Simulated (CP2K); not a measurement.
# C3H7Br (1-bromopropane) at BLYP-D3(BJ)/DZVP-MOLOPT-SR-GTH (core potential)

Aim: the vertical singlet–triplet gap of C3H7Br (1-bromopropane) at BLYP-D3(BJ)/DZVP-MOLOPT-SR-GTH (core potential), from 2 runs. 

The calculation is run with CP2K 2026.2.

### Step 1. The structure to begin with

C3H7Br: 11 atoms, total charge 0, spin state singlet. SMILES: `CCCBr`. The shape is that of a PBE0-D4/def2-TZVP optimisation. This is one conformer, not always the lowest.

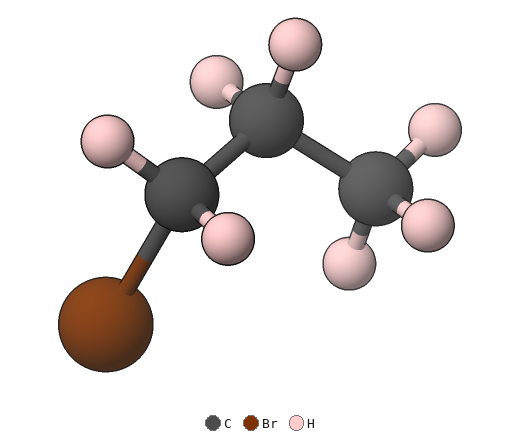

The structure, seen from a chosen angle (carbon dark grey, bromine brown, hydrogen pink).

### Step 2. A single-point energy at BLYP-D3(BJ)/DZVP-MOLOPT-SR-GTH (core potential)

qs.inp

```
&global
   project_name qs
   run_type ENERGY
   print_level MEDIUM
&end global

&force_eval
   method QUICKSTEP
   &dft
      basis_set_file_name BASIS_MOLOPT
      potential_file_name GTH_POTENTIALS
      &qs
         method GPW
         eps_default 1.0E-10
      &end qs
      &mgrid
         cutoff 400
         rel_cutoff 50
         ngrids 4
      &end mgrid
      &poisson
         periodic NONE
         poisson_solver MULTIPOLE
      &end poisson
      &scf
         scf_guess ATOMIC
         eps_scf 1.0E-06
         max_scf 30
         &ot
            minimizer DIIS
            preconditioner FULL_ALL
         &end ot
         &outer_scf
            eps_scf 1.0E-06
            max_scf 10
         &end outer_scf
      &end scf
      &xc
         &xc_functional BLYP
         &end xc_functional
         &vdw_potential
            potential_type PAIR_POTENTIAL
            &pair_potential
               type DFTD3(BJ)
               parameter_file_name dftd3.dat
               reference_functional BLYP
               r_cutoff 15
            &end pair_potential
         &end vdw_potential
      &end xc
      &print
         &moments
            periodic F
            reference COM
            max_moment 1
         &end moments
         &mo_cubes
            nlumo 5
            nhomo -1
            write_cube F
         &end mo_cubes
         &hirshfeld OFF
         &end hirshfeld
      &end print
   &end dft
   &subsys
      &cell
         abc 9.9 10.7 10.7
         periodic NONE
      &end cell
      &coord
         C     -0.555400     1.176300     0.174600
         C     -0.232700    -0.258200     0.548300
         C      0.751200    -0.933400    -0.376500
         Br     0.042600    -1.165200    -2.181600
         H     -1.020500     1.228900    -0.811600
         H     -1.242800     1.621500     0.896400
         H      0.349400     1.789900     0.151000
         H     -1.148000    -0.854800     0.598800
         H      0.212600    -0.288200     1.551000
         H      1.664500    -0.352300    -0.499500
         H      1.004600    -1.937400    -0.042700
      &end coord
      &topology
         &center_coordinates
         &end center_coordinates
      &end topology
      &kind C
         basis_set DZVP-MOLOPT-SR-GTH-q4
         potential GTH-BLYP-q4
      &end kind
      &kind Br
         basis_set DZVP-MOLOPT-SR-GTH-q7
         potential GTH-BLYP-q7
      &end kind
      &kind H
         basis_set DZVP-MOLOPT-SR-GTH-q1
         potential GTH-BLYP-q1
      &end kind
   &end subsys
&end force_eval
```

Run with:

```console
$ OMP_NUM_THREADS=1 cp2k.psmp qs.inp > qs.out
```

What it wrote:

```text
CP2K| version string:                                       CP2K version 2026.2
[...]
 GLOBAL| Method name                                                        CP2K
[...]
 GLOBAL| Run type                                                         ENERGY
[...]
 DFT| Spin restricted Kohn-Sham (RKS) calculation                            RKS
 DFT| Multiplicity                                                             1
[...]
 DFT| Charge                                                                   0
[...]
 FUNCTIONAL| BECKE88:
 FUNCTIONAL| LYP:
[...]
 QS| Method:                                                                 GPW
[...]
 QS| Density cutoff [a.u.]:                                                200.0
[...]
 QS| Relative density cutoff [a.u.]:                                        25.0
[...]
                             - Atoms:                                         11
[...]
                             - Spherical basis functions:                     87
[...]
 Number of electrons:                                                         26
[...]
     1 OT DIIS     0.15E+00    1.0     0.17528988       -31.9141259637 -3.19E+01
[...]
    29 OT DIIS     0.15E+00    1.1     0.00000054       -34.5409425409 -4.82E-11
  *** SCF run converged in    29 steps ***
[...]
  Overlap energy of the core charge distribution:               0.00000205066742
  Self energy of the core charge distribution:                -77.57157447913785
  Core Hamiltonian energy:                                     22.45003146805777
  Hartree energy:                                              30.87364397957964
  Exchange-correlation energy:                                -10.27521973110404
  Dispersion energy:                                           -0.01782582900437
  Total energy:                                               -34.54094254094143
[...]
                     Mulliken Population Analysis
 #  Atom  Element  Kind  Atomic population                           Net charge
       1     C        1          4.223605                             -0.223605
       2     C        1          4.088713                             -0.088713
       3     C        1          4.122052                             -0.122052
       4     Br       2          7.122758                             -0.122758
       5     H        3          0.926124                              0.073876
       6     H        3          0.927720                              0.072280
       7     H        3          0.930344                              0.069656
       8     H        3          0.920690                              0.079310
       9     H        3          0.919248                              0.080752
      10     H        3          0.910628                              0.089372
      11     H        3          0.908119                              0.091881
 # Total charge                             26.000000                 -0.000000
[...]
 HOMO - LUMO gap [eV] :    5.742636
 ENERGY| Total FORCE_EVAL ( QS ) energy [hartree]            -34.540942540941430
[...]
```

Wall time 33 s (1 thread of Arm Neoverse V2, shared host); peak memory 0.91 GiB.

### Step 3. The triplet

calc.inp

```
&force_eval
    method Quickstep
    &dft
        basis_set_file_name BASIS_MOLOPT
        potential_file_name GTH_POTENTIALS
        charge 0
        multiplicity 3
        uks T
        &qs
            method GPW
            eps_default 1.0E-10
        &end qs
        &mgrid
            cutoff 400
            rel_cutoff 50
            ngrids 4
        &end mgrid
        &poisson
            periodic NONE
            poisson_solver MULTIPOLE
        &end poisson
        &scf
            scf_guess ATOMIC
            eps_scf 1.0E-06
            max_scf 50
            &ot ON
                minimizer DIIS
                preconditioner FULL_SINGLE_INVERSE
            &end ot
            &outer_scf
                eps_scf 1.0E-06
                max_scf 10
            &end outer_scf
        &end scf
        &xc
            &xc_functional BLYP
            &end xc_functional
            &vdw_potential
                potential_type PAIR_POTENTIAL
                &pair_potential
                    type DFTD3(BJ)
                    parameter_file_name dftd3.dat
                    reference_functional BLYP
                    r_cutoff 15
                &end pair_potential
            &end vdw_potential
        &end xc
        &print
            &moments
                periodic F
                reference COM
                max_moment 1
            &end moments
            &mo_cubes
                nlumo 5
                nhomo -1
                write_cube F
            &end mo_cubes
            &hirshfeld OFF
            &end hirshfeld
        &end print
    &end dft
    &subsys
        &cell
            abc [angstrom] 9.9 10.7 10.7
            periodic NONE
        &end cell
        &coord
            C     -0.555400     1.176300     0.174600
            C     -0.232700    -0.258200     0.548300
            C      0.751200    -0.933400    -0.376500
            Br     0.042600    -1.165200    -2.181600
            H     -1.020500     1.228900    -0.811600
            H     -1.242800     1.621500     0.896400
            H      0.349400     1.789900     0.151000
            H     -1.148000    -0.854800     0.598800
            H      0.212600    -0.288200     1.551000
            H      1.664500    -0.352300    -0.499500
            H      1.004600    -1.937400    -0.042700
        &end coord
        &topology
            &center_coordinates
            &end center_coordinates
        &end topology
        &kind C
            basis_set DZVP-MOLOPT-SR-GTH-q4
            potential GTH-BLYP-q4
        &end kind
        &kind Br
            basis_set DZVP-MOLOPT-SR-GTH-q7
            potential GTH-BLYP-q7
        &end kind
        &kind H
            basis_set DZVP-MOLOPT-SR-GTH-q1
            potential GTH-BLYP-q1
        &end kind
    &end subsys
&end force_eval
&global
    project_name calc
    run_type ENERGY
    print_level MEDIUM
&end global
```

Run with:

```console
$ OMP_NUM_THREADS=1 cp2k.psmp calc.inp > calc.out
```

What it wrote:

```text
CP2K| version string:                                       CP2K version 2026.2
[...]
 GLOBAL| Method name                                                        CP2K
[...]
 GLOBAL| Run type                                                         ENERGY
[...]
 DFT| Spin unrestricted (spin-polarized) Kohn-Sham calculation               UKS
 DFT| Multiplicity                                                             3
[...]
 DFT| Charge                                                                   0
[...]
 FUNCTIONAL| BECKE88:
 FUNCTIONAL| LYP:
[...]
 QS| Method:                                                                 GPW
[...]
 QS| Density cutoff [a.u.]:                                                200.0
[...]
 QS| Relative density cutoff [a.u.]:                                        25.0
[...]
                             - Atoms:                                         11
[...]
                             - Spherical basis functions:                     87
[...]
 Number of electrons:                                                         14
[...]
     1 OT DIIS     0.80E-01    2.0     0.07022875       -32.1082375225 -3.21E+01
[...]
    21 OT DIIS     0.80E-01    2.2     0.00000079       -34.3319214200 -7.96E-10
  *** SCF run converged in    21 steps ***
[...]
  Overlap energy of the core charge distribution:               0.00000205066742
  Self energy of the core charge distribution:                -77.57157447913785
  Core Hamiltonian energy:                                     22.74477768828753
  Hartree energy:                                              30.81340211430777
  Exchange-correlation energy:                                -10.30070296514789
  Dispersion energy:                                           -0.01782582900437
  Total energy:                                               -34.33192142002739
[...]
                     Mulliken Population Analysis
 #  Atom  Element  Kind  Atomic population (alpha,beta) Net charge  Spin moment
       1     C        1         2.125130     2.106692    -0.231822     0.018437
       2     C        1         2.051698     2.059030    -0.110728    -0.007331
       3     C        1         2.440130     1.799819    -0.239950     0.640311
       4     Br       2         4.069698     2.854745     0.075557     1.214954
       5     H        3         0.468778     0.464144     0.067078     0.004633
       6     H        3         0.463331     0.464412     0.072258    -0.001081
       7     H        3         0.466247     0.466088     0.067665     0.000160
       8     H        3         0.469944     0.460042     0.070014     0.009902
       9     H        3         0.477463     0.450103     0.072434     0.027360
      10     H        3         0.483489     0.439500     0.077011     0.043990
      11     H        3         0.484091     0.435425     0.080484     0.048666
 # Total charge and spin       14.000000    12.000000    -0.000000     2.000000
[...]
 HOMO - LUMO gap [eV] :    0.186495
 ENERGY| Total FORCE_EVAL ( QS ) energy [hartree]            -34.331921420027392
[...]
```

Wall time 2.8 min (1 thread of Arm Neoverse V2, shared host); peak memory 1.2 GiB.

### Step 4. Summary of results

At BLYP-D3(BJ)/DZVP-MOLOPT-SR-GTH (core potential):

```
                                        quantity          value
                           singlet: total energy   -34.54094 Eh
                          singlet: dipole moment         2.04 D
                            singlet: HOMO energy       -6.17 eV
                            singlet: LUMO energy       -0.43 eV
                          singlet: HOMO–LUMO gap        5.74 eV
                      singlet: dispersion energy  -46.80 kJ/mol
                           triplet: total energy   -34.33192 Eh
                          triplet: dipole moment         1.01 D
     triplet: HOMO energy (highest over α and β)       -0.81 eV
                      triplet: dispersion energy  -46.80 kJ/mol
                                   triplet: ⟨S²⟩          2.003
vertical energy of the triplet above the singlet       5.688 eV
```

In words: At this shape the triplet lies 5.69 eV (131 kcal/mol) above the singlet.
